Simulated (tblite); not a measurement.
# Geometry relaxation of C6H18BN

- system: C6H18BN, SMILES CCC[BH2-][N+](C)(C)C
- method: GFN2-xTB geometry optimisation, gas phase (tblite 0.8.0)

It belongs to a series of runs on one base structure; here: constitutional isomer.

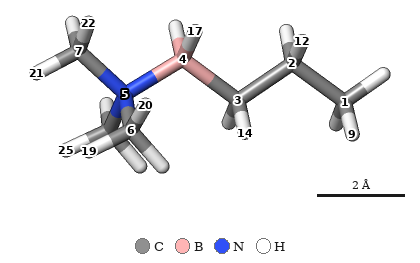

Figure 1. The starting structure (stick view, seen at a tilt; atoms are numbered from 1 in the order of the input).

## Input file
```
{"job": {"kind": "relax", "xc": "GFN2-xTB", "basis": "xTB"}, "charge": 0, "multiplicity": 1}
C      3.574600    -0.502900     0.976500
C      2.513400     0.304300     0.198300
C      1.121900    -0.274000     0.435900
B      0.003500     0.583500    -0.407700
N     -1.484900     0.121900    -0.141500
C     -1.890800     0.373700     1.252600
C     -2.364300     0.920900    -1.041800
C     -1.660400    -1.307400    -0.461400
H      3.359500    -0.468500     2.068500
H      4.567500    -0.066600     0.801400
H      3.567200    -1.559600     0.636200
H      2.552800     1.354500     0.551200
H      2.765800     0.270500    -0.864800
H      0.886800    -0.236400     1.514200
H      1.095900    -1.318900     0.095600
H      0.261300     0.474900    -1.549000
H      0.124300     1.735100    -0.115800
H     -1.330200    -0.280700     1.964100
H     -2.967700     0.158600     1.410600
H     -1.708000     1.438000     1.548200
H     -3.437800     0.648800    -0.891600
H     -2.273300     2.011300    -0.829400
H     -2.112400     0.754500    -2.098300
H     -1.121100    -1.968600     0.247600
H     -2.738200    -1.597200    -0.394600
H     -1.326100    -1.547000    -1.490800
```

The first line tells a small driver script what to run in tblite; the rest is the geometry in Å.

Run on 1 CPU thread, shared host.

Launch command:
```bash
OMP_NUM_THREADS=1 python <driver script> task.json out
```

## Output
```
step      E/eV     max force
  0    -712.26981    1.522
  1    -712.41939    0.822
  2    -712.50163    0.451
  3    -712.52649    0.293
  4    -712.54936    0.206
  5    -712.55673    0.177
  6    -712.56308    0.146
  7    -712.56627    0.155
  8    -712.56860    0.098
  9    -712.56984    0.071
 10    -712.57067    0.081
 11    -712.57118    0.067
 12    -712.57148    0.036
 13    -712.57174    0.037
 14    -712.57209    0.081
 15    -712.57253    0.100
 16    -712.57291    0.069
 17    -712.57317    0.034
 18    -712.57336    0.034
 19    -712.57358    0.061
 20    -712.57386    0.066
 21    -712.57415    0.047
 22    -712.57443    0.050
 23    -712.57471    0.043
 24    -712.57495    0.049
 25    -712.57513    0.028
 26    -712.57525    0.022
 27    -712.57536    0.041
 28    -712.57552    0.061
 29    -712.57573    0.060
 30    -712.57596    0.035
 31    -712.57618    0.031
 32    -712.57633    0.031
 33    -712.57641    0.028
 34    -712.57646    0.012
 35    -712.57650    0.011
 36    -712.57654    0.020
 37    -712.57660    0.027
 38    -712.57667    0.019
 39    -712.57673    0.015
 40    -712.57678    0.015
 41    -712.57683    0.021
 42    -712.57686    0.015
 43    -712.57689    0.012
 44    -712.57691    0.009
```

## Trajectory as extended XYZ (Å, eV, eV/Å), 9 of the 45 frames kept, from step=0 to step=44
```
26
Properties=species:S:1:pos:R:3:forces:R:3 step=0 energy=-712.26981
C     3.5746   -0.5029    0.9765   -0.1090   0.0000   0.0990
C     2.5134    0.3043    0.1983    0.3720  -0.2590   0.7550
C     1.1219   -0.2740    0.4359   -0.7160   0.1600  -0.1020
B     0.0035    0.5835   -0.4077    1.4280   0.5060   0.1440
N    -1.4849    0.1219   -0.1415   -1.0720  -0.0230  -0.1800
C    -1.8908    0.3737    1.2526   -0.0480   0.0410   0.6350
C    -2.3643    0.9209   -1.0418   -0.4770   0.1290   0.3590
C    -1.6604   -1.3074   -0.4614   -0.5820  -0.4980   0.0340
H     3.3595   -0.4685    2.0685    0.1710  -0.0980  -0.7640
H     4.5675   -0.0666    0.8014   -0.2330  -0.2740   0.1140
H     3.5672   -1.5596    0.6362    0.0810   0.6530   0.2920
H     2.5528    1.3545    0.5512   -0.0940  -0.4810  -0.3100
H     2.7658    0.2705   -0.8648   -0.1400   0.1170   0.1090
H     0.8868   -0.2364    1.5142    0.3300  -0.2200  -0.2520
H     1.0959   -1.3189    0.0956    0.2610   0.0920   0.3200
H     0.2613    0.4749   -1.5490   -0.2450  -0.2050  -0.6250
H     0.1243    1.7351   -0.1158   -0.3580   0.1850   0.1670
H    -1.3302   -0.2807    1.9641   -0.2540   0.5420  -0.7190
H    -2.9677    0.1586    1.4106    0.4030   0.0840  -0.2060
H    -1.7080    1.4380    1.5482   -0.0240  -0.9230  -0.4500
H    -3.4378    0.6488   -0.8916    0.6440   0.0600  -0.0530
H    -2.2733    2.0113   -0.8294    0.1720  -0.8740  -0.0770
H    -2.1124    0.7545   -2.0983    0.0840  -0.0030   0.4970
H    -1.1211   -1.9686    0.2476   -0.1160   0.6460  -0.4200
H    -2.7382   -1.5972   -0.3946    0.5470   0.2630  -0.0230
H    -1.3261   -1.5470   -1.4908   -0.0240   0.3790   0.6580
26
Properties=species:S:1:pos:R:3:forces:R:3 step=6 energy=-712.56308
C     3.5772   -0.5001    0.9783    0.0430  -0.0480   0.0430
C     2.5177    0.2857    0.2207    0.0610   0.0100   0.0240
C     1.1123   -0.2692    0.4341   -0.0570   0.0030  -0.0090
B     0.0618    0.6197   -0.4288   -0.0900  -0.0550   0.0710
N    -1.5128    0.1206   -0.1444   -0.1460  -0.0090   0.0010
C    -1.9047    0.3629    1.2428    0.0200   0.0340   0.0700
C    -2.3794    0.9060   -1.0212   -0.0390   0.0520  -0.0330
C    -1.6906   -1.2968   -0.4542    0.0140  -0.0530  -0.0230
H     3.3701   -0.4782    2.0474    0.0360  -0.0080   0.0070
H     4.5686   -0.0837    0.8088    0.0090  -0.0110   0.0150
H     3.5784   -1.5389    0.6528    0.0350  -0.0180   0.0130
H     2.5421    1.3287    0.5380   -0.0080   0.0460   0.0430
H     2.7481    0.2741   -0.8445    0.0050  -0.0300  -0.0680
H     0.9110   -0.2592    1.5110   -0.0020   0.0190  -0.0120
H     1.1204   -1.3200    0.1277    0.0170  -0.0120   0.0060
H     0.2289    0.4613   -1.6023   -0.0640   0.0600   0.0280
H     0.0834    1.7707   -0.0983   -0.0590  -0.0650  -0.0790
H    -1.3220   -0.2643    1.9138    0.0130  -0.0360  -0.0660
H    -2.9704    0.1574    1.4007    0.0790  -0.0220  -0.0570
H    -1.7007    1.3986    1.5044   -0.0180   0.0310  -0.0630
H    -3.4348    0.6409   -0.8883    0.0690  -0.0120   0.0240
H    -2.2464    1.9651   -0.8138    0.0040  -0.0080   0.0600
H    -2.0960    0.7412   -2.0572    0.0070  -0.0590  -0.0140
H    -1.1151   -1.9086    0.2360    0.0080   0.0610   0.0550
H    -2.7461   -1.5904   -0.3926    0.0830   0.0660   0.0180
H    -1.3220   -1.5009   -1.4564   -0.0200   0.0630  -0.0510
26
Properties=species:S:1:pos:R:3:forces:R:3 step=11 energy=-712.57118
C     3.5814   -0.5035    0.9812    0.0060  -0.0050   0.0060
C     2.5207    0.2850    0.2224   -0.0030  -0.0090   0.0040
C     1.1113   -0.2692    0.4335   -0.0030  -0.0020   0.0040
B     0.0494    0.6130   -0.4253   -0.0030   0.0030  -0.0110
N    -1.5204    0.1211   -0.1454    0.0640   0.0170  -0.0130
C    -1.9031    0.3646    1.2414    0.0040   0.0000  -0.0090
C    -2.3820    0.9073   -1.0222   -0.0010  -0.0020   0.0040
C    -1.6887   -1.2943   -0.4557    0.0010   0.0050  -0.0020
H     3.3780   -0.4815    2.0505    0.0100  -0.0050   0.0140
H     4.5729   -0.0873    0.8126    0.0110   0.0050  -0.0010
H     3.5864   -1.5427    0.6569    0.0100  -0.0120   0.0020
H     2.5419    1.3289    0.5427    0.0170  -0.0110   0.0030
H     2.7478    0.2699   -0.8457    0.0160  -0.0020   0.0110
H     0.9118   -0.2572    1.5102   -0.0110   0.0160   0.0110
H     1.1250   -1.3214    0.1315   -0.0040  -0.0080  -0.0060
H     0.2116    0.4695   -1.6002   -0.0280  -0.0120  -0.0110
H     0.0669    1.7647   -0.1086   -0.0260   0.0070   0.0070
H    -1.3154   -0.2689    1.9005    0.0210   0.0200   0.0040
H    -2.9650    0.1524    1.3952   -0.0180  -0.0130   0.0190
H    -1.7025    1.4034    1.4916   -0.0070   0.0030   0.0080
H    -3.4333    0.6385   -0.8848   -0.0270   0.0060   0.0000
H    -2.2442    1.9630   -0.8036   -0.0180   0.0110  -0.0220
H    -2.0949    0.7321   -2.0558   -0.0210   0.0200  -0.0080
H    -1.1109   -1.8935    0.2430    0.0230  -0.0030  -0.0210
H    -2.7415   -1.5845   -0.3894   -0.0130  -0.0200   0.0060
H    -1.3244   -1.4867   -1.4620    0.0010  -0.0060   0.0000
26
Properties=species:S:1:pos:R:3:forces:R:3 step=16 energy=-712.57291
C     3.5857   -0.5074    0.9849   -0.0040  -0.0010  -0.0010
C     2.5230    0.2806    0.2260    0.0090   0.0030   0.0020
C     1.1104   -0.2692    0.4339    0.0120   0.0200  -0.0130
B     0.0463    0.6129   -0.4276    0.0020   0.0100  -0.0080
N    -1.5183    0.1235   -0.1480   -0.0680  -0.0110   0.0060
C    -1.9014    0.3655    1.2396   -0.0030   0.0010   0.0070
C    -2.3855    0.9088   -1.0227   -0.0200   0.0060  -0.0080
C    -1.6867   -1.2928   -0.4574    0.0020  -0.0020  -0.0040
H     3.3852   -0.4850    2.0553    0.0050  -0.0080  -0.0040
H     4.5760   -0.0878    0.8137   -0.0100  -0.0090   0.0040
H     3.5934   -1.5469    0.6604    0.0050   0.0020   0.0100
H     2.5486    1.3243    0.5463    0.0000  -0.0040   0.0090
H     2.7542    0.2670   -0.8414    0.0000  -0.0120   0.0080
H     0.9075   -0.2508    1.5110    0.0020  -0.0110  -0.0270
H     1.1238   -1.3224    0.1322   -0.0120   0.0220   0.0230
H     0.1970    0.4672   -1.6040    0.0270  -0.0010  -0.0010
H     0.0533    1.7648   -0.1100    0.0290   0.0060  -0.0050
H    -1.3054   -0.2610    1.8980    0.0090   0.0060   0.0010
H    -2.9621    0.1455    1.3984    0.0210  -0.0110   0.0020
H    -1.7075    1.4055    1.4906   -0.0130   0.0070  -0.0080
H    -3.4370    0.6400   -0.8827    0.0000  -0.0070   0.0100
H    -2.2518    1.9663   -0.8092    0.0000   0.0000   0.0100
H    -2.1043    0.7375   -2.0587   -0.0060  -0.0080  -0.0010
H    -1.1008   -1.8904    0.2360    0.0060   0.0020  -0.0060
H    -2.7387   -1.5876   -0.3854    0.0170  -0.0030   0.0070
H    -1.3260   -1.4855   -1.4648   -0.0100   0.0040  -0.0130
26
Properties=species:S:1:pos:R:3:forces:R:3 step=22 energy=-712.57443
C     3.5879   -0.5124    0.9894    0.0050  -0.0090   0.0090
C     2.5268    0.2776    0.2299    0.0010  -0.0040   0.0010
C     1.1101   -0.2625    0.4307   -0.0080  -0.0250   0.0240
B     0.0449    0.6170   -0.4333    0.0170   0.0010   0.0040
N    -1.5241    0.1258   -0.1512   -0.0050  -0.0060   0.0050
C    -1.9005    0.3667    1.2387    0.0000  -0.0010   0.0010
C    -2.3962    0.9098   -1.0230    0.0070  -0.0070   0.0090
C    -1.6851   -1.2913   -0.4613   -0.0010  -0.0030   0.0010
H     3.3923   -0.4919    2.0603   -0.0180   0.0060   0.0100
H     4.5771   -0.0915    0.8165    0.0040   0.0010   0.0030
H     3.6006   -1.5522    0.6670   -0.0190  -0.0080  -0.0110
H     2.5562    1.3201    0.5531    0.0030   0.0090  -0.0120
H     2.7619    0.2601   -0.8359    0.0010   0.0150  -0.0130
H     0.9034   -0.2455    1.5054   -0.0070   0.0290   0.0400
H     1.1178   -1.3169    0.1379    0.0060  -0.0240  -0.0360
H     0.1976    0.4661   -1.6082    0.0100   0.0110  -0.0100
H     0.0555    1.7686   -0.1161    0.0060   0.0110  -0.0160
H    -1.2908   -0.2491    1.8951    0.0060   0.0100  -0.0080
H    -2.9563    0.1319    1.4072    0.0100  -0.0080  -0.0060
H    -1.7198    1.4105    1.4849   -0.0110  -0.0030  -0.0090
H    -3.4471    0.6392   -0.8777    0.0180   0.0020   0.0040
H    -2.2605    1.9674   -0.8096   -0.0130  -0.0110   0.0030
H    -2.1183    0.7380   -2.0601   -0.0130  -0.0060   0.0100
H    -1.0876   -1.8854    0.2253    0.0070   0.0050  -0.0060
H    -2.7331   -1.5966   -0.3781    0.0030   0.0090   0.0030
H    -1.3336   -1.4806   -1.4728   -0.0100   0.0100  -0.0020
26
Properties=species:S:1:pos:R:3:forces:R:3 step=28 energy=-712.57552
C     3.5880   -0.5174    0.9938   -0.0100   0.0020  -0.0020
C     2.5292    0.2747    0.2330   -0.0100   0.0120  -0.0080
C     1.1102   -0.2614    0.4332   -0.0130   0.0120  -0.0110
B     0.0489    0.6198   -0.4365   -0.0120   0.0010  -0.0010
N    -1.5258    0.1269   -0.1528    0.0580   0.0160  -0.0100
C    -1.8987    0.3670    1.2376    0.0090   0.0000  -0.0080
C    -2.4024    0.9086   -1.0210    0.0060  -0.0050   0.0070
C    -1.6834   -1.2901   -0.4639    0.0040   0.0090  -0.0010
H     3.3903   -0.4958    2.0645   -0.0120  -0.0030  -0.0010
H     4.5776   -0.0969    0.8215    0.0030  -0.0100   0.0070
H     3.5979   -1.5568    0.6695   -0.0100  -0.0030   0.0020
H     2.5614    1.3177    0.5535   -0.0010   0.0120   0.0080
H     2.7654    0.2589   -0.8328   -0.0020  -0.0070  -0.0110
H     0.9005   -0.2366    1.5083    0.0100  -0.0130  -0.0100
H     1.1152   -1.3157    0.1365    0.0060   0.0050   0.0190
H     0.2033    0.4684   -1.6116   -0.0050  -0.0080   0.0070
H     0.0606    1.7736   -0.1262   -0.0080  -0.0080   0.0050
H    -1.2763   -0.2375    1.8921    0.0030   0.0080   0.0020
H    -2.9498    0.1172    1.4113   -0.0040  -0.0110   0.0010
H    -1.7333    1.4145    1.4776   -0.0030  -0.0010   0.0040
H    -3.4514    0.6365   -0.8700   -0.0080  -0.0090   0.0070
H    -2.2701    1.9664   -0.8077    0.0020  -0.0010  -0.0070
H    -2.1316    0.7352   -2.0595    0.0020   0.0050   0.0030
H    -1.0747   -1.8816    0.2149    0.0000  -0.0030  -0.0100
H    -2.7290   -1.5995   -0.3704   -0.0030   0.0010   0.0080
H    -1.3432   -1.4737   -1.4804   -0.0020  -0.0020   0.0020
26
Properties=species:S:1:pos:R:3:forces:R:3 step=33 energy=-712.57641
C     3.5830   -0.5213    0.9968   -0.0080   0.0020  -0.0020
C     2.5299    0.2761    0.2330    0.0020   0.0040  -0.0030
C     1.1100   -0.2570    0.4331    0.0070  -0.0010   0.0020
B     0.0503    0.6224   -0.4397   -0.0010   0.0000  -0.0010
N    -1.5188    0.1301   -0.1554   -0.0270  -0.0080   0.0040
C    -1.8933    0.3672    1.2353    0.0010   0.0010   0.0030
C    -2.4053    0.9071   -1.0183   -0.0010   0.0020  -0.0020
C    -1.6791   -1.2867   -0.4667    0.0020  -0.0030  -0.0030
H     3.3801   -0.4995    2.0666   -0.0080  -0.0030  -0.0040
H     4.5767   -0.1076    0.8304   -0.0100  -0.0070   0.0010
H     3.5873   -1.5607    0.6715   -0.0050   0.0030   0.0050
H     2.5647    1.3193    0.5538    0.0030   0.0020  -0.0030
H     2.7656    0.2571   -0.8330    0.0070   0.0030   0.0000
H     0.9023   -0.2326    1.5084   -0.0030   0.0100   0.0030
H     1.1159   -1.3128    0.1420    0.0000   0.0010  -0.0070
H     0.2067    0.4668   -1.6137   -0.0050  -0.0060  -0.0060
H     0.0610    1.7767   -0.1333   -0.0010   0.0040   0.0100
H    -1.2595   -0.2233    1.8914    0.0030  -0.0020  -0.0010
H    -2.9401    0.0987    1.4101    0.0120  -0.0030   0.0040
H    -1.7474    1.4182    1.4727    0.0020   0.0020   0.0020
H    -3.4516    0.6286   -0.8569    0.0060   0.0020  -0.0060
H    -2.2783    1.9664   -0.8088    0.0100  -0.0020   0.0030
H    -2.1429    0.7344   -2.0590    0.0060  -0.0010   0.0020
H    -1.0612   -1.8808    0.2010    0.0000   0.0040   0.0040
H    -2.7238   -1.5957   -0.3591    0.0080  -0.0030   0.0020
H    -1.3532   -1.4685   -1.4879    0.0000  -0.0010  -0.0060
26
Properties=species:S:1:pos:R:3:forces:R:3 step=38 energy=-712.57667
C     3.5787   -0.5223    0.9976    0.0050  -0.0080   0.0060
C     2.5301    0.2777    0.2319    0.0000   0.0000   0.0000
C     1.1103   -0.2548    0.4326   -0.0100   0.0060  -0.0080
B     0.0500    0.6231   -0.4409   -0.0040   0.0020   0.0000
N    -1.5196    0.1298   -0.1557    0.0190   0.0040  -0.0010
C    -1.8910    0.3671    1.2357    0.0000  -0.0070  -0.0010
C    -2.4060    0.9070   -1.0180    0.0060  -0.0020   0.0020
C    -1.6777   -1.2868   -0.4681   -0.0030   0.0010   0.0080
H     3.3731   -0.5014    2.0666   -0.0070   0.0060   0.0090
H     4.5739   -0.1128    0.8333    0.0080   0.0050   0.0030
H     3.5811   -1.5616    0.6732   -0.0090  -0.0110  -0.0070
H     2.5667    1.3208    0.5525    0.0000   0.0040  -0.0010
H     2.7683    0.2579   -0.8334   -0.0020   0.0010  -0.0040
H     0.9024   -0.2277    1.5081    0.0030   0.0000  -0.0090
H     1.1164   -1.3107    0.1418    0.0000   0.0040   0.0040
H     0.2053    0.4647   -1.6151   -0.0030   0.0090   0.0070
H     0.0606    1.7775   -0.1323   -0.0030  -0.0060  -0.0090
H    -1.2525   -0.2196    1.8906    0.0060   0.0010  -0.0020
H    -2.9351    0.0918    1.4131   -0.0070   0.0020   0.0110
H    -1.7505    1.4194    1.4719    0.0010  -0.0110  -0.0030
H    -3.4517    0.6277   -0.8560   -0.0030   0.0110  -0.0070
H    -2.2768    1.9659   -0.8081   -0.0020  -0.0020  -0.0020
H    -2.1434    0.7338   -2.0586    0.0030   0.0020   0.0000
H    -1.0565   -1.8790    0.1983    0.0050  -0.0020  -0.0050
H    -2.7210   -1.5976   -0.3553   -0.0050  -0.0090  -0.0040
H    -1.3561   -1.4674   -1.4914    0.0000   0.0010   0.0140
26
Properties=species:S:1:pos:R:3:forces:R:3 step=44 energy=-712.57691
C     3.5749   -0.5246    0.9992   -0.0030   0.0040  -0.0020
C     2.5308    0.2793    0.2305   -0.0030  -0.0010  -0.0010
C     1.1102   -0.2514    0.4303   -0.0020   0.0000   0.0010
B     0.0483    0.6242   -0.4423    0.0050   0.0030  -0.0020
N    -1.5197    0.1291   -0.1553    0.0080   0.0020  -0.0020
C    -1.8888    0.3652    1.2366    0.0010   0.0020   0.0020
C    -2.4052    0.9069   -1.0177   -0.0030   0.0020   0.0000
C    -1.6768   -1.2875   -0.4673    0.0020  -0.0030  -0.0030
H     3.3651   -0.5018    2.0677    0.0010  -0.0010  -0.0040
H     4.5720   -0.1180    0.8379    0.0010  -0.0060   0.0040
H     3.5724   -1.5640    0.6738    0.0010   0.0050   0.0040
H     2.5689    1.3226    0.5508    0.0010  -0.0030  -0.0010
H     2.7704    0.2588   -0.8346    0.0000  -0.0010   0.0010
H     0.9028   -0.2224    1.5056    0.0000   0.0000   0.0020
H     1.1162   -1.3079    0.1423   -0.0010   0.0000  -0.0020
H     0.2027    0.4662   -1.6162   -0.0010   0.0050  -0.0050
H     0.0586    1.7782   -0.1342   -0.0050   0.0050  -0.0050
H    -1.2439   -0.2168    1.8893   -0.0010  -0.0050   0.0020
H    -2.9310    0.0857    1.4191   -0.0020  -0.0030   0.0020
H    -1.7524    1.4180    1.4710    0.0020   0.0050   0.0040
H    -3.4517    0.6304   -0.8576   -0.0080  -0.0030   0.0020
H    -2.2753    1.9656   -0.8079    0.0030   0.0040   0.0010
H    -2.1420    0.7339   -2.0582    0.0040   0.0000  -0.0010
H    -1.0505   -1.8785    0.1952   -0.0020  -0.0040   0.0050
H    -2.7188   -1.6018   -0.3523   -0.0020  -0.0020   0.0040
H    -1.3581   -1.4666   -1.4913    0.0040  -0.0030  -0.0060
```

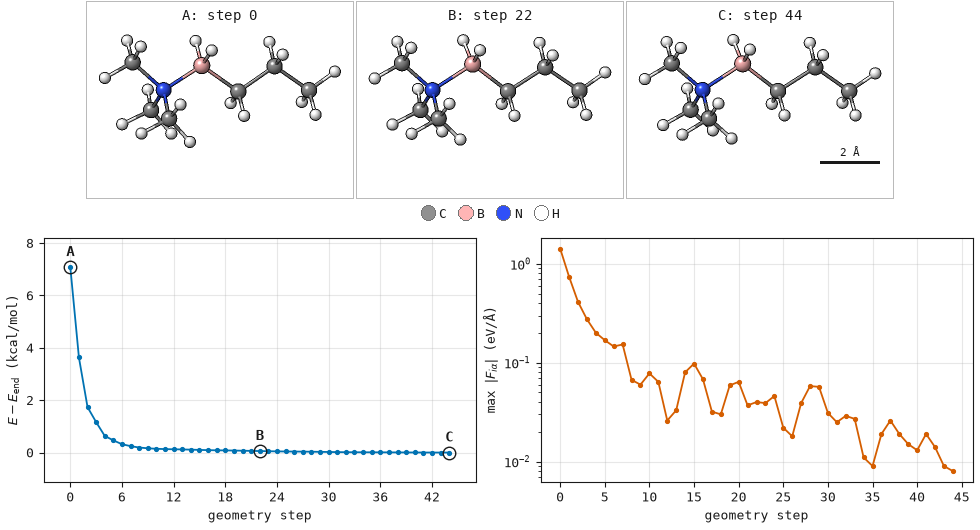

Figure 2. Frames of the relaxation (ball-and-stick view, seen at a tilt) above the curves, on which the letters mark them (steps are counted from 0).

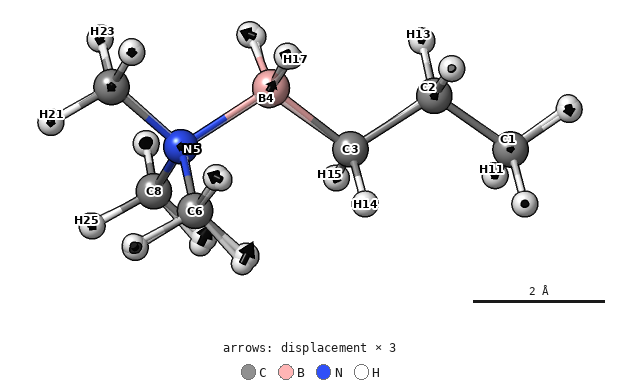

Figure 3. Start (faint) and end (solid) with the displacements as black arrows, magnified 3 times (ball-and-stick view, seen at a tilt). The two geometries are laid on each other by the best rigid fit. The energy falls by 7.08 kcal/mol in 44 geometry steps. Largest force component: 1.4 eV/Å at the start, 0.008 eV/Å at the end. The atom that moves furthest after the best rigid fit is H18 (0.13 Å). Largest moves by element: H 0.13 Å, B 0.07 Å, C 0.05 Å, N 0.04 Å. Among the contacts that change: B4–N5 1.581 → 1.669 Å, C6–H18 1.117 → 1.087 Å, N5–C7 1.491 → 1.460 Å, C1–H11 1.110 → 1.089 Å. Among the angles that change: N5–B4–H16 110.1° → 104.5°, N5–B4–H17 109.6° → 104.5°, H16–B4–H17 107.7° → 112.3°. (Atoms are counted from 1 in the order of the input.)

## Key numbers

- outcome: converged
- total energy: −712.5769 eV
- wall time: 0.64 s
- peak memory: 0.18 GiB

Hardware: one thread of Arm Neoverse N1. The machine was shared with other jobs.
